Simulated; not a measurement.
**Molecular dynamics, with input and output: SnH₅OF (part 1 of 4)**

System: SnH₅OF.
Method: RKS PBE/def2-SVP.

It belongs to a series of runs on one base structure; here: dynamics from the highest image of the converged band. Figures and captions count atoms from 1; the log counts them from 0 in places.

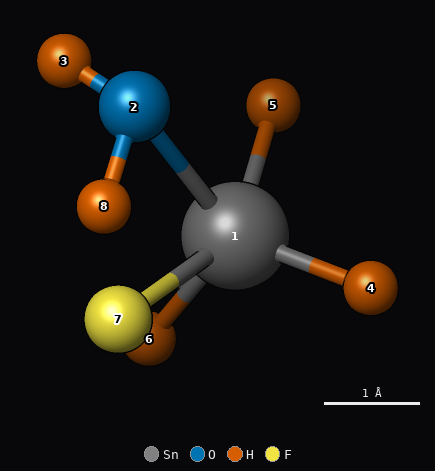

The input geometry (ball-and-stick view, seen at a tilt; atoms are numbered from 1 in the order of the input). Sticks mark near contacts.

### Input
```yaml
crystal:
  periodic: [false, false, false]
  atoms:
    - { symbol: Sn, position_ang: [0.058182, -0.148881, -0.113173] }
    - { symbol: O, position_ang: [0.165216, -0.046258, 2.093173] }
    - { symbol: H, position_ang: [-0.70723, -0.107071, 2.527443] }
    - { symbol: H, position_ang: [1.605877, 0.253798, -0.740373] }
    - { symbol: H, position_ang: [-0.944313, 1.287588, -0.114674] }
    - { symbol: H, position_ang: [-0.877147, -1.392626, -0.861146] }
    - { symbol: F, position_ang: [1.022634, -1.870399, 1.048887] }
    - { symbol: H, position_ang: [0.641383, -1.100753, 1.884164] }
basis:
  gaussian: { orbitals: def2-SVP }
hamiltonian:
  xc: pbe
md:
  timestep: 0.5
  n_steps: 200
  ensemble: nve
  temperature: 100.0
  initial_velocities: maxwell_boltzmann
  seed: 4643
```

Machine: 1 thread of Intel Xeon (Sapphire Rapids), 32 GiB of memory available, shared host.

Run as:
```bash
dft run input.yaml --threads 1 --pin off --max-ram 2048MiB --backend cpu --events-out ev --progress --plain --runs-dir out
```

### What the program printed
```
Engine: dft, x86_64-unknown-linux-gnu
Functional definition: PBE
  parameter kappa = 0.804
  parameter beta = 0.06672455060314922
  exchange = pbe_x(kappa = kappa, mu = beta*pi^2/3)
  correlation = pbe_c(beta = beta)
872 factors; their error is unknown
mean field evaluation 1: about -10661.5784 eV, gradient 5.8e1 eV
mean field evaluation 2: about -10631.3373 eV, gradient 1.3e2 eV
mean field evaluation 4: about -10667.1126 eV, gradient 1.4e1 eV
mean field evaluation 8: about -10667.4443 eV, gradient 1.3e-1 eV
mean field evaluation 16: about -10667.4229 eV, gradient 4.3e-5 eV
mean field -10667.42294577 eV, -392.0205626180 hartree, gradient 4.3e-5 eV, S^2 0.000000; 0 other end points of the search recorded, 0 dependent functions left out
the calculation of the forces begins
reference -10667.42298469 eV, -392.0205640485 hartree; 22, 22 occupied and 57, 57 virtual orbitals, 872 factors
md step     0: t =     0.00 fs  T =   100.0 K  F+E_penalty+E_count = -10667.42294577 eV  E_kin = 0.077556 eV  conserved = -10667.34538977 eV  (25 SCF iters)
these checks for a lower state are left out or cut short: starts, cluster_reference, orbital_swaps, neighbouring_geometries, increment
872 factors; their error is unknown
mean field -10667.42076890 eV, -392.0204826195 hartree, gradient 1.4e-5 eV, S^2 0.000000; 0 other end points of the search recorded, 0 dependent functions left out
the calculation of the forces begins
reference -10667.42080780 eV, -392.0204840492 hartree; 22, 22 occupied and 57, 57 virtual orbitals, 872 factors
md step     1: t =     0.50 fs  T =    97.2 K  F+E_penalty+E_count = -10667.42076890 eV  E_kin = 0.075419 eV  conserved = -10667.34535018 eV  (28 SCF iters)
[... from here on the SCF iterations and repeated set-up lines of each step are left out, up to the last step ...]
md step     2: t =     1.00 fs  T =    90.0 K  F+E_penalty+E_count = -10667.41498034 eV  E_kin = 0.069766 eV  conserved = -10667.34521467 eV  (28 SCF iters)
md step     3: t =     1.50 fs  T =    80.8 K  F+E_penalty+E_count = -10667.40772111 eV  E_kin = 0.062676 eV  conserved = -10667.34504532 eV  (28 SCF iters)
md step     4: t =     2.00 fs  T =    73.1 K  F+E_penalty+E_count = -10667.40161619 eV  E_kin = 0.056683 eV  conserved = -10667.34493337 eV  (28 SCF iters)
md step     5: t =     2.50 fs  T =    68.9 K  F+E_penalty+E_count = -10667.39839095 eV  E_kin = 0.053451 eV  conserved = -10667.34493982 eV  (28 SCF iters)
md step     6: t =     3.00 fs  T =    68.2 K  F+E_penalty+E_count = -10667.39795845 eV  E_kin = 0.052908 eV  conserved = -10667.34505044 eV  (28 SCF iters)
md step     7: t =     3.50 fs  T =    68.9 K  F+E_penalty+E_count = -10667.39862980 eV  E_kin = 0.053442 eV  conserved = -10667.34518807 eV  (28 SCF iters)
md step     8: t =     4.00 fs  T =    68.3 K  F+E_penalty+E_count = -10667.39826998 eV  E_kin = 0.053000 eV  conserved = -10667.34526990 eV  (28 SCF iters)
md step     9: t =     4.50 fs  T =    64.9 K  F+E_penalty+E_count = -10667.39556420 eV  E_kin = 0.050307 eV  conserved = -10667.34525745 eV  (28 SCF iters)
md step    10: t =     5.00 fs  T =    58.6 K  F+E_penalty+E_count = -10667.39063877 eV  E_kin = 0.045473 eV  conserved = -10667.34516621 eV  (28 SCF iters)
md step    11: t =     5.50 fs  T =    51.3 K  F+E_penalty+E_count = -10667.38485728 eV  E_kin = 0.039813 eV  conserved = -10667.34504407 eV  (28 SCF iters)
md step    12: t =     6.00 fs  T =    45.3 K  F+E_penalty+E_count = -10667.38009557 eV  E_kin = 0.035152 eV  conserved = -10667.34494339 eV  (28 SCF iters)
md step    13: t =     6.50 fs  T =    42.6 K  F+E_penalty+E_count = -10667.37792127 eV  E_kin = 0.033020 eV  conserved = -10667.34490176 eV  (28 SCF iters)
md step    14: t =     7.00 fs  T =    43.9 K  F+E_penalty+E_count = -10667.37898429 eV  E_kin = 0.034049 eV  conserved = -10667.34493525 eV  (28 SCF iters)
md step    15: t =     7.50 fs  T =    48.6 K  F+E_penalty+E_count = -10667.38275623 eV  E_kin = 0.037720 eV  conserved = -10667.34503574 eV  (28 SCF iters)
md step    16: t =     8.00 fs  T =    54.8 K  F+E_penalty+E_count = -10667.38766204 eV  E_kin = 0.042490 eV  conserved = -10667.34517187 eV  (28 SCF iters)
md step    17: t =     8.50 fs  T =    59.7 K  F+E_penalty+E_count = -10667.39158740 eV  E_kin = 0.046293 eV  conserved = -10667.34529400 eV  (26 SCF iters)
md step    18: t =     9.00 fs  T =    61.0 K  F+E_penalty+E_count = -10667.39267063 eV  E_kin = 0.047323 eV  conserved = -10667.34534740 eV  (28 SCF iters)
md step    19: t =     9.50 fs  T =    57.8 K  F+E_penalty+E_count = -10667.39014954 eV  E_kin = 0.044852 eV  conserved = -10667.34529735 eV  (28 SCF iters)
md step    20: t =    10.00 fs  T =    51.2 K  F+E_penalty+E_count = -10667.38486754 eV  E_kin = 0.039710 eV  conserved = -10667.34515744 eV  (28 SCF iters)
md step    21: t =    10.50 fs  T =    43.9 K  F+E_penalty+E_count = -10667.37902571 eV  E_kin = 0.034028 eV  conserved = -10667.34499737 eV  (28 SCF iters)
md step    22: t =    11.00 fs  T =    38.9 K  F+E_penalty+E_count = -10667.37509834 eV  E_kin = 0.030189 eV  conserved = -10667.34490909 eV  (28 SCF iters)
md step    23: t =    11.50 fs  T =    38.0 K  F+E_penalty+E_count = -10667.37444338 eV  E_kin = 0.029499 eV  conserved = -10667.34494447 eV  (28 SCF iters)
md step    24: t =    12.00 fs  T =    40.6 K  F+E_penalty+E_count = -10667.37652670 eV  E_kin = 0.031450 eV  conserved = -10667.34507627 eV  (28 SCF iters)
md step    25: t =    12.50 fs  T =    44.0 K  F+E_penalty+E_count = -10667.37932657 eV  E_kin = 0.034107 eV  conserved = -10667.34521950 eV  (28 SCF iters)
md step    26: t =    13.00 fs  T =    45.5 K  F+E_penalty+E_count = -10667.38060581 eV  E_kin = 0.035312 eV  conserved = -10667.34529419 eV  (28 SCF iters)
md step    27: t =    13.50 fs  T =    43.7 K  F+E_penalty+E_count = -10667.37915028 eV  E_kin = 0.033881 eV  conserved = -10667.34526914 eV  (28 SCF iters)
md step    28: t =    14.00 fs  T =    38.8 K  F+E_penalty+E_count = -10667.37527853 eV  E_kin = 0.030111 eV  conserved = -10667.34516707 eV  (28 SCF iters)
md step    29: t =    14.50 fs  T =    32.9 K  F+E_penalty+E_count = -10667.37052693 eV  E_kin = 0.025488 eV  conserved = -10667.34503927 eV  (28 SCF iters)
md step    30: t =    15.00 fs  T =    28.3 K  F+E_penalty+E_count = -10667.36686693 eV  E_kin = 0.021929 eV  conserved = -10667.34493777 eV  (28 SCF iters)
md step    31: t =    15.50 fs  T =    27.1 K  F+E_penalty+E_count = -10667.36588202 eV  E_kin = 0.020983 eV  conserved = -10667.34489876 eV  (28 SCF iters)
md step    32: t =    16.00 fs  T =    30.0 K  F+E_penalty+E_count = -10667.36818535 eV  E_kin = 0.023250 eV  conserved = -10667.34493530 eV  (28 SCF iters)
md step    33: t =    16.50 fs  T =    36.3 K  F+E_penalty+E_count = -10667.37320374 eV  E_kin = 0.028167 eV  conserved = -10667.34503659 eV  (28 SCF iters)
md step    34: t =    17.00 fs  T =    44.1 K  F+E_penalty+E_count = -10667.37935485 eV  E_kin = 0.034186 eV  conserved = -10667.34516878 eV  (28 SCF iters)
md step    35: t =    17.50 fs  T =    50.7 K  F+E_penalty+E_count = -10667.38459292 eV  E_kin = 0.039312 eV  conserved = -10667.34528124 eV  (28 SCF iters)
md step    36: t =    18.00 fs  T =    54.0 K  F+E_penalty+E_count = -10667.38721244 eV  E_kin = 0.041891 eV  conserved = -10667.34532142 eV  (26 SCF iters)
md step    37: t =    18.50 fs  T =    53.4 K  F+E_penalty+E_count = -10667.38665646 eV  E_kin = 0.041396 eV  conserved = -10667.34526075 eV  (28 SCF iters)
md step    38: t =    19.00 fs  T =    50.0 K  F+E_penalty+E_count = -10667.38392531 eV  E_kin = 0.038805 eV  conserved = -10667.34512075 eV  (28 SCF iters)
md step    39: t =    19.50 fs  T =    46.7 K  F+E_penalty+E_count = -10667.38121037 eV  E_kin = 0.036235 eV  conserved = -10667.34497510 eV  (28 SCF iters)
md step    40: t =    20.00 fs  T =    46.2 K  F+E_penalty+E_count = -10667.38075564 eV  E_kin = 0.035845 eV  conserved = -10667.34491080 eV  (28 SCF iters)
md step    41: t =    20.50 fs  T =    49.7 K  F+E_penalty+E_count = -10667.38354808 eV  E_kin = 0.038581 eV  conserved = -10667.34496746 eV  (28 SCF iters)
md step    42: t =    21.00 fs  T =    56.2 K  F+E_penalty+E_count = -10667.38872455 eV  E_kin = 0.043617 eV  conserved = -10667.34510755 eV  (28 SCF iters)
md step    43: t =    21.50 fs  T =    63.0 K  F+E_penalty+E_count = -10667.39413134 eV  E_kin = 0.048886 eV  conserved = -10667.34524567 eV  (28 SCF iters)
md step    44: t =    22.00 fs  T =    67.4 K  F+E_penalty+E_count = -10667.39761303 eV  E_kin = 0.052305 eV  conserved = -10667.34530808 eV  (28 SCF iters)
md step    45: t =    22.50 fs  T =    68.2 K  F+E_penalty+E_count = -10667.39814933 eV  E_kin = 0.052877 eV  conserved = -10667.34527257 eV  (28 SCF iters)
md step    46: t =    23.00 fs  T =    65.8 K  F+E_penalty+E_count = -10667.39623117 eV  E_kin = 0.051064 eV  conserved = -10667.34516673 eV  (28 SCF iters)
md step    47: t =    23.50 fs  T =    62.4 K  F+E_penalty+E_count = -10667.39346673 eV  E_kin = 0.048425 eV  conserved = -10667.34504211 eV  (28 SCF iters)
md step    48: t =    24.00 fs  T =    60.4 K  F+E_penalty+E_count = -10667.39178914 eV  E_kin = 0.046841 eV  conserved = -10667.34494825 eV  (28 SCF iters)
md step    49: t =    24.50 fs  T =    61.6 K  F+E_penalty+E_count = -10667.39266862 eV  E_kin = 0.047750 eV  conserved = -10667.34491814 eV  (28 SCF iters)
md step    50: t =    25.00 fs  T =    66.6 K  F+E_penalty+E_count = -10667.39657931 eV  E_kin = 0.051617 eV  conserved = -10667.34496215 eV  (28 SCF iters)
md step    51: t =    25.50 fs  T =    74.5 K  F+E_penalty+E_count = -10667.40282670 eV  E_kin = 0.057759 eV  conserved = -10667.34506756 eV  (28 SCF iters)
md step    52: t =    26.00 fs  T =    83.2 K  F+E_penalty+E_count = -10667.40975479 eV  E_kin = 0.064555 eV  conserved = -10667.34519978 eV  (28 SCF iters)
md step    53: t =    26.50 fs  T =    90.3 K  F+E_penalty+E_count = -10667.41530452 eV  E_kin = 0.069996 eV  conserved = -10667.34530851 eV  (28 SCF iters)
md step    54: t =    27.00 fs  T =    93.4 K  F+E_penalty+E_count = -10667.41781157 eV  E_kin = 0.072469 eV  conserved = -10667.34534275 eV  (28 SCF iters)
md step    55: t =    27.50 fs  T =    92.2 K  F+E_penalty+E_count = -10667.41679019 eV  E_kin = 0.071514 eV  conserved = -10667.34527638 eV  (26 SCF iters)
md step    56: t =    28.00 fs  T =    87.9 K  F+E_penalty+E_count = -10667.41330654 eV  E_kin = 0.068174 eV  conserved = -10667.34513301 eV  (28 SCF iters)
md step    57: t =    28.50 fs  T =    83.3 K  F+E_penalty+E_count = -10667.40958410 eV  E_kin = 0.064597 eV  conserved = -10667.34498670 eV  (28 SCF iters)
md step    58: t =    29.00 fs  T =    81.2 K  F+E_penalty+E_count = -10667.40786459 eV  E_kin = 0.062942 eV  conserved = -10667.34492272 eV  (27 SCF iters)
md step    59: t =    29.50 fs  T =    82.7 K  F+E_penalty+E_count = -10667.40912822 eV  E_kin = 0.064151 eV  conserved = -10667.34497753 eV  (28 SCF iters)
md step    60: t =    30.00 fs  T =    86.9 K  F+E_penalty+E_count = -10667.41254198 eV  E_kin = 0.067429 eV  conserved = -10667.34511272 eV  (28 SCF iters)
md step    61: t =    30.50 fs  T =    91.3 K  F+E_penalty+E_count = -10667.41603359 eV  E_kin = 0.070790 eV  conserved = -10667.34524384 eV  (28 SCF iters)
md step    62: t =    31.00 fs  T =    93.2 K  F+E_penalty+E_count = -10667.41756238 eV  E_kin = 0.072263 eV  conserved = -10667.34529945 eV  (28 SCF iters)
md step    63: t =    31.50 fs  T =    91.5 K  F+E_penalty+E_count = -10667.41622066 eV  E_kin = 0.070962 eV  conserved = -10667.34525892 eV  (28 SCF iters)
md step    64: t =    32.00 fs  T =    86.9 K  F+E_penalty+E_count = -10667.41258363 eV  E_kin = 0.067433 eV  conserved = -10667.34515022 eV  (28 SCF iters)
md step    65: t =    32.50 fs  T =    81.6 K  F+E_penalty+E_count = -10667.40830811 eV  E_kin = 0.063284 eV  conserved = -10667.34502449 eV  (28 SCF iters)
md step    66: t =    33.00 fs  T =    77.9 K  F+E_penalty+E_count = -10667.40534670 eV  E_kin = 0.060416 eV  conserved = -10667.34493065 eV  (28 SCF iters)
md step    67: t =    33.50 fs  T =    77.7 K  F+E_penalty+E_count = -10667.40517117 eV  E_kin = 0.060270 eV  conserved = -10667.34490111 eV  (28 SCF iters)
md step    68: t =    34.00 fs  T =    81.6 K  F+E_penalty+E_count = -10667.40825085 eV  E_kin = 0.063305 eV  conserved = -10667.34494555 eV  (28 SCF iters)
md step    69: t =    34.50 fs  T =    88.8 K  F+E_penalty+E_count = -10667.41389309 eV  E_kin = 0.068843 eV  conserved = -10667.34505045 eV  (28 SCF iters)
md step    70: t =    35.00 fs  T =    97.1 K  F+E_penalty+E_count = -10667.42046678 eV  E_kin = 0.075287 eV  conserved = -10667.34517989 eV  (28 SCF iters)
md step    71: t =    35.50 fs  T =   104.1 K  F+E_penalty+E_count = -10667.42598003 eV  E_kin = 0.080697 eV  conserved = -10667.34528279 eV  (28 SCF iters)
md step    72: t =    36.00 fs  T =   107.8 K  F+E_penalty+E_count = -10667.42888853 eV  E_kin = 0.083579 eV  conserved = -10667.34530908 eV  (28 SCF iters)
md step    73: t =    36.50 fs  T =   107.8 K  F+E_penalty+E_count = -10667.42886275 eV  E_kin = 0.083627 eV  conserved = -10667.34523552 eV  (28 SCF iters)
md step    74: t =    37.00 fs  T =   105.8 K  F+E_penalty+E_count = -10667.42710699 eV  E_kin = 0.082016 eV  conserved = -10667.34509088 eV  (26 SCF iters)
md step    75: t =    37.50 fs  T =   104.4 K  F+E_penalty+E_count = -10667.42588323 eV  E_kin = 0.080930 eV  conserved = -10667.34495321 eV  (28 SCF iters)
md step    76: t =    38.00 fs  T =   106.3 K  F+E_penalty+E_count = -10667.42731312 eV  E_kin = 0.082407 eV  conserved = -10667.34490614 eV  (28 SCF iters)
md step    77: t =    38.50 fs  T =   112.4 K  F+E_penalty+E_count = -10667.43211889 eV  E_kin = 0.087139 eV  conserved = -10667.34498037 eV  (28 SCF iters)
md step    78: t =    39.00 fs  T =   121.2 K  F+E_penalty+E_count = -10667.43916572 eV  E_kin = 0.094036 eV  conserved = -10667.34512994 eV  (28 SCF iters)
md step    79: t =    39.50 fs  T =   130.1 K  F+E_penalty+E_count = -10667.44614586 eV  E_kin = 0.100878 eV  conserved = -10667.34526768 eV  (28 SCF iters)
md step    80: t =    40.00 fs  T =   136.1 K  F+E_penalty+E_count = -10667.45089672 eV  E_kin = 0.105572 eV  conserved = -10667.34532433 eV  (28 SCF iters)
md step    81: t =    40.50 fs  T =   138.2 K  F+E_penalty+E_count = -10667.45247633 eV  E_kin = 0.107193 eV  conserved = -10667.34528325 eV  (27 SCF iters)
md step    82: t =    41.00 fs  T =   137.0 K  F+E_penalty+E_count = -10667.45145636 eV  E_kin = 0.106281 eV  conserved = -10667.34517511 eV  (28 SCF iters)
md step    83: t =    41.50 fs  T =   134.6 K  F+E_penalty+E_count = -10667.44947893 eV  E_kin = 0.104428 eV  conserved = -10667.34505140 eV  (28 SCF iters)
md step    84: t =    42.00 fs  T =   133.5 K  F+E_penalty+E_count = -10667.44846205 eV  E_kin = 0.103502 eV  conserved = -10667.34495993 eV  (28 SCF iters)
md step    85: t =    42.50 fs  T =   135.3 K  F+E_penalty+E_count = -10667.44983830 eV  E_kin = 0.104907 eV  conserved = -10667.34493145 eV  (28 SCF iters)
md step    86: t =    43.00 fs  T =   140.7 K  F+E_penalty+E_count = -10667.45405715 eV  E_kin = 0.109083 eV  conserved = -10667.34497438 eV  (28 SCF iters)
md step    87: t =    43.50 fs  T =   148.8 K  F+E_penalty+E_count = -10667.46044502 eV  E_kin = 0.115371 eV  conserved = -10667.34507449 eV  (28 SCF iters)
md step    88: t =    44.00 fs  T =   157.6 K  F+E_penalty+E_count = -10667.46743809 eV  E_kin = 0.122242 eV  conserved = -10667.34519616 eV  (28 SCF iters)
md step    89: t =    44.50 fs  T =   164.9 K  F+E_penalty+E_count = -10667.47315475 eV  E_kin = 0.127865 eV  conserved = -10667.34528968 eV  (27 SCF iters)
md step    90: t =    45.00 fs  T =   168.7 K  F+E_penalty+E_count = -10667.47618188 eV  E_kin = 0.130875 eV  conserved = -10667.34530731 eV  (27 SCF iters)
md step    91: t =    45.50 fs  T =   169.0 K  F+E_penalty+E_count = -10667.47630349 eV  E_kin = 0.131074 eV  conserved = -10667.34522960 eV  (27 SCF iters)
md step    92: t =    46.00 fs  T =   167.2 K  F+E_penalty+E_count = -10667.47476763 eV  E_kin = 0.129679 eV  conserved = -10667.34508835 eV  (27 SCF iters)
md step    93: t =    46.50 fs  T =   166.1 K  F+E_penalty+E_count = -10667.47376802 eV  E_kin = 0.128806 eV  conserved = -10667.34496211 eV  (26 SCF iters)
md step    94: t =    47.00 fs  T =   168.0 K  F+E_penalty+E_count = -10667.47524262 eV  E_kin = 0.130312 eV  conserved = -10667.34493091 eV  (27 SCF iters)
md step    95: t =    47.50 fs  T =   173.6 K  F+E_penalty+E_count = -10667.47967154 eV  E_kin = 0.134652 eV  conserved = -10667.34501908 eV  (27 SCF iters)
md step    96: t =    48.00 fs  T =   181.2 K  F+E_penalty+E_count = -10667.48572073 eV  E_kin = 0.140547 eV  conserved = -10667.34517396 eV  (27 SCF iters)
md step    97: t =    48.50 fs  T =   187.9 K  F+E_penalty+E_count = -10667.49102690 eV  E_kin = 0.145722 eV  conserved = -10667.34530511 eV  (27 SCF iters)
md step    98: t =    49.00 fs  T =   191.1 K  F+E_penalty+E_count = -10667.49356693 eV  E_kin = 0.148223 eV  conserved = -10667.34534359 eV  (27 SCF iters)
md step    99: t =    49.50 fs  T =   190.1 K  F+E_penalty+E_count = -10667.49272143 eV  E_kin = 0.147445 eV  conserved = -10667.34527685 eV  (27 SCF iters)
md step   100: t =    50.00 fs  T =   186.1 K  F+E_penalty+E_count = -10667.48949719 eV  E_kin = 0.144355 eV  conserved = -10667.34514239 eV  (27 SCF iters)
md step   101: t =    50.50 fs  T =   181.8 K  F+E_penalty+E_count = -10667.48597238 eV  E_kin = 0.140973 eV  conserved = -10667.34499985 eV  (27 SCF iters)
md step   102: t =    51.00 fs  T =   179.8 K  F+E_penalty+E_count = -10667.48437120 eV  E_kin = 0.139467 eV  conserved = -10667.34490461 eV  (26 SCF iters)
md step   103: t =    51.50 fs  T =   182.2 K  F+E_penalty+E_count = -10667.48618624 eV  E_kin = 0.141295 eV  conserved = -10667.34489143 eV  (27 SCF iters)
md step   104: t =    52.00 fs  T =   189.1 K  F+E_penalty+E_count = -10667.49162278 eV  E_kin = 0.146656 eV  conserved = -10667.34496690 eV  (27 SCF iters)
md step   105: t =    52.50 fs  T =   199.1 K  F+E_penalty+E_count = -10667.49949338 eV  E_kin = 0.154385 eV  conserved = -10667.34510829 eV  (27 SCF iters)
md step   106: t =    53.00 fs  T =   209.3 K  F+E_penalty+E_count = -10667.50758537 eV  E_kin = 0.162318 eV  conserved = -10667.34526759 eV  (27 SCF iters)
md step   107: t =    53.50 fs  T =   216.7 K  F+E_penalty+E_count = -10667.51343056 eV  E_kin = 0.168048 eV  conserved = -10667.34538241 eV  (27 SCF iters)
md step   108: t =    54.00 fs  T =   219.0 K  F+E_penalty+E_count = -10667.51528327 eV  E_kin = 0.169885 eV  conserved = -10667.34539859 eV  (27 SCF iters)
```

The PBE/def2-SVP dynamics run behind this (8 atoms in its input) took 6.1 min on one thread of Intel Xeon Platinum 8488C (Sapphire Rapids). The machine was shared with other jobs. The program was a development build.
